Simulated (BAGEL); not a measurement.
**C2H6NP (SMILES NP1CC1): B3LYP/cc-pVDZ (density fitting with qzvpp-jkfit)**

What is the energy change on altering one bond length of C2H6NP at B3LYP/cc-pVDZ (density fitting with qzvpp-jkfit)? 

The results are computed with BAGEL 1.2.2.

### 1 The system as given

The species is C2H6NP (10 atoms), meant as a singlet with charge 0. SMILES: `NP1CC1`. The shape is that of a GFN2-xTB optimisation. This is one conformer, not always the lowest.

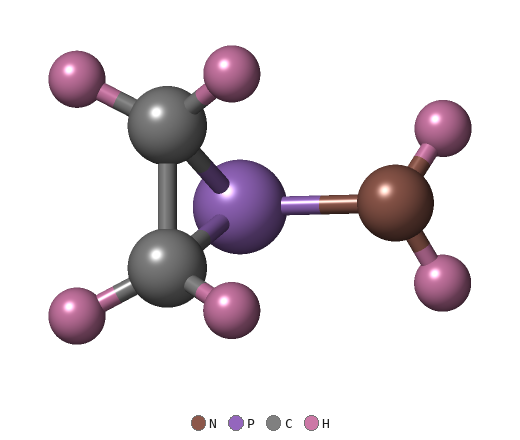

The structure, seen from a chosen angle (nitrogen brown, phosphorus purple, carbon grey, hydrogen pink).

### 2 A single-point energy at B3LYP/cc-pVDZ (density fitting with qzvpp-jkfit)

calc.json reads:

```json
{ "bagel": [

{
  "title": "molecule",
  "basis": "cc-pvdz.json",
  "df_basis": "qzvpp-jkfit",
  "angstrom": true,
  "geometry": [
    { "atom": "N", "xyz": [      -0.875110,       0.703080,      -1.211140 ] },
    { "atom": "P", "xyz": [      -0.970970,      -0.546450,      -0.016730 ] },
    { "atom": "C", "xyz": [       0.841090,      -0.828240,       0.170720 ] },
    { "atom": "C", "xyz": [       0.269910,       0.154540,       1.152500 ] },
    { "atom": "H", "xyz": [      -1.618820,       1.382570,      -1.080780 ] },
    { "atom": "H", "xyz": [      -0.982890,       0.317580,      -2.144600 ] },
    { "atom": "H", "xyz": [       1.154130,      -1.790170,       0.553000 ] },
    { "atom": "H", "xyz": [       1.464080,      -0.436450,      -0.620800 ] },
    { "atom": "H", "xyz": [       0.513980,       1.197900,       1.011080 ] },
    { "atom": "H", "xyz": [       0.204590,      -0.154350,       2.186740 ] }
  ]
},

{
  "title": "ks",
  "xc_func": "b3lyp"
},

{
  "title": "print",
  "file": "orbitals.molden",
  "orbitals": true
}

]}
```

The basis set cc-pVDZ is read from a file made from the Basis Set Exchange's data (not shown).

Command:

```console
$ BAGEL_NUM_THREADS=1 BAGEL calc.json > calc.out
```

Standard output:

```text
* using 1 threads per process

  ===============================================================
  ===============================================================

  *** Geometry ***

  { "atom" : "N", "xyz" : [     -1.653718,      1.328629,     -2.288723 ] },
  { "atom" : "P", "xyz" : [     -1.834867,     -1.032641,     -0.031615 ] },
  { "atom" : "C", "xyz" : [      1.589430,     -1.565147,      0.322614 ] },
  { "atom" : "C", "xyz" : [      0.510056,      0.292038,      2.177909 ] },
  { "atom" : "H", "xyz" : [     -3.059126,      2.612679,     -2.042378 ] },
  { "atom" : "H", "xyz" : [     -1.857393,      0.600139,     -4.052707 ] },
  { "atom" : "H", "xyz" : [      2.180990,     -3.382931,      1.045019 ] },
  { "atom" : "H", "xyz" : [      2.766710,     -0.824771,     -1.173142 ] },
  { "atom" : "H", "xyz" : [      0.971281,      2.263703,      1.910664 ] },
  { "atom" : "H", "xyz" : [      0.386619,     -0.291679,      4.132340 ] },

  Number of auxiliary basis functions:      463

  Since a DF basis is specified, we compute 2- and 3-index integrals:
    o Being stored without compression. Storage requirement is 0.030 GB

  Number of basis functions:       90
  Number of electrons      :       40

    * METHOD: MOLECULE                             0.20

  *** Kohn-Sham DFT ***

    * Removing 19687 points whose weight is below 1.00e-10
    * Grid points: 129373

  === Nuclear Repulsion ===
   168.7142789945

       - DIIS with orbital gradients will be used.

  === KS iteration (b3lyp / cc-pvdz.json) ===
      0       -450.63375419          0.11765925           0.37
      1       -452.63918953          0.13639865           0.37
      2       -453.76388630          0.14124275           0.36
      3       -467.73953950          0.09139903           0.35
      4       -466.43071452          0.11476460           0.36
      5       -475.85015487          0.01082842           0.39
      6       -475.90307176          0.00519373           0.36
      7       -475.91479977          0.00291078           0.35
      8       -475.91838690          0.00146723           0.41
      9       -475.91925984          0.00090702           0.35
     10       -475.91969238          0.00012349           0.35
     11       -475.91970058          0.00002286           0.35
     12       -475.91970082          0.00001006           0.36
     13       -475.91970087          0.00000392           0.36
     14       -475.91970087          0.00000100           0.35
     15       -475.91970087          0.00000040           0.35
     16       -475.91970087          0.00000023           0.35
     17       -475.91970087          0.00000008           0.35
     18       -475.91970087          0.00000003           0.36
     19       -475.91970087          0.00000001           0.36
     20       -475.91970087          0.00000000           0.35
    * SCF iteration converged.

    * Permanent dipole moment:
           (    0.101367,    -0.193988,     0.260597) a.u.

    * METHOD: KS                                   8.34

    * METHOD: PRINT                                0.02

  ===============================================================
```

Run time: 9 s. Hardware: 1 thread of Arm Neoverse V2, shared host; peak memory 0.52 GiB.

### 3 The distorted shape, same level

job.json reads:

```json
{ "bagel": [

{
  "title": "molecule",
  "basis": "cc-pvdz.json",
  "df_basis": "qzvpp-jkfit",
  "angstrom": "true",
  "geometry": [
    { "atom": "N", "xyz": [   -1.070372,   -0.131633,   -1.098001 ] },
    { "atom": "P", "xyz": [   -1.166232,   -1.381163,    0.096409 ] },
    { "atom": "C", "xyz": [    0.645828,   -1.662953,    0.283859 ] },
    { "atom": "C", "xyz": [    0.074648,   -0.680173,    1.265639 ] },
    { "atom": "H", "xyz": [   -1.814082,    0.547857,   -0.967641 ] },
    { "atom": "H", "xyz": [   -1.178152,   -0.517133,   -2.031461 ] },
    { "atom": "H", "xyz": [    0.958868,   -2.624883,    0.666139 ] },
    { "atom": "H", "xyz": [    1.268818,   -1.271163,   -0.507661 ] },
    { "atom": "H", "xyz": [    0.513980,    1.197900,    1.011080 ] },
    { "atom": "H", "xyz": [    0.009328,   -0.989063,    2.299879 ] }
  ]
},
{ "title": "ks", "xc_func": "b3lyp" },
{ "title": "print", "file": "orbitals.molden", "orbitals": "true" }

]}
```

The basis set cc-pVDZ is read from a file made from the Basis Set Exchange's data (not shown).

Command:

```console
$ BAGEL_NUM_THREADS=1 BAGEL job.json > job.out
```

Standard output:

```text
* using 1 threads per process

  ===============================================================
  ===============================================================

  *** Geometry ***

  { "atom" : "N", "xyz" : [     -2.022710,     -0.248750,     -2.074921 ] },
  { "atom" : "P", "xyz" : [     -2.203859,     -2.610020,      0.182187 ] },
  { "atom" : "C", "xyz" : [      1.220438,     -3.142526,      0.536416 ] },
  { "atom" : "C", "xyz" : [      0.141064,     -1.285341,      2.391711 ] },
  { "atom" : "H", "xyz" : [     -3.428118,      1.035300,     -1.828576 ] },
  { "atom" : "H", "xyz" : [     -2.226385,     -0.977240,     -3.838905 ] },
  { "atom" : "H", "xyz" : [      1.811998,     -4.960310,      1.258820 ] },
  { "atom" : "H", "xyz" : [      2.397719,     -2.402150,     -0.959340 ] },
  { "atom" : "H", "xyz" : [      0.971281,      2.263703,      1.910664 ] },
  { "atom" : "H", "xyz" : [      0.017627,     -1.869058,      4.346141 ] },

  Number of auxiliary basis functions:      463

  Since a DF basis is specified, we compute 2- and 3-index integrals:
    o Being stored without compression. Storage requirement is 0.030 GB

  Number of basis functions:       90
  Number of electrons      :       40

    * METHOD: MOLECULE                             0.20

  *** Kohn-Sham DFT ***

    * Removing 18882 points whose weight is below 1.00e-10
    * Grid points: 130178

  === Nuclear Repulsion ===
   166.0530790174

       - DIIS with orbital gradients will be used.

  === KS iteration (b3lyp / cc-pvdz.json) ===
      0       -449.70559574          0.10684955           0.38
      1       -439.23176672          0.13331683           0.38
      2       -419.73937876          0.19635854           0.37
      3       -464.57154322          0.09918519           0.36
      4       -472.56211923          0.05817985           0.38
      5       -475.30255068          0.02892901           0.39
      6       -475.74197526          0.00925542           0.36
      7       -475.76735037          0.00644919           0.36
      8       -475.79317821          0.00174345           0.38
      9       -475.79533969          0.00032733           0.37
     10       -475.79539866          0.00015169           0.36
     11       -475.79541187          0.00001315           0.36
     12       -475.79541197          0.00000518           0.39
     13       -475.79541199          0.00000310           0.37
     14       -475.79541199          0.00000070           0.36
     15       -475.79541199          0.00000059           0.36
     16       -475.79541199          0.00000016           0.36
     17       -475.79541199          0.00000005           0.37
     18       -475.79541199          0.00000002           0.36
     19       -475.79541199          0.00000001           0.36
    * SCF iteration converged.

    * Permanent dipole moment:
           (    0.203464,     0.188702,     0.386065) a.u.

    * METHOD: KS                                   8.15

    * METHOD: PRINT                                0.01

  ===============================================================
```

Run time: 8.7 s. Hardware: 1 thread of Arm Neoverse V2, shared host; peak memory 0.52 GiB.

### 4 Results

At B3LYP/cc-pVDZ (density fitting with qzvpp-jkfit):

| quantity | value |
| --- | --- |
| first shape: total energy | -475.91970 Eh |
| first shape: dipole moment | 0.87 D |
| first shape: HOMO energy | -5.92 eV |
| first shape: LUMO energy | 1.01 eV |
| first shape: HOMO–LUMO gap | 6.92 eV |
| distorted shape: total energy | -475.79541 Eh |
| distorted shape: dipole moment | 1.21 D |
| distorted shape: HOMO energy | -6.07 eV |
| distorted shape: LUMO energy | -1.91 eV |
| distorted shape: HOMO–LUMO gap | 4.16 eV |
| energy change with the C4–H9 bond stretched from 1.081 to 1.946 Å | 3.382 eV |

In words: With the C4–H9 bond stretched from 1.081 to 1.946 Å the energy rises by 3.38 eV (78 kcal/mol). The first shape isn't relaxed at this level, so the change isn't measured from a minimum. A restricted reference can't describe the breaking bond well at this length.
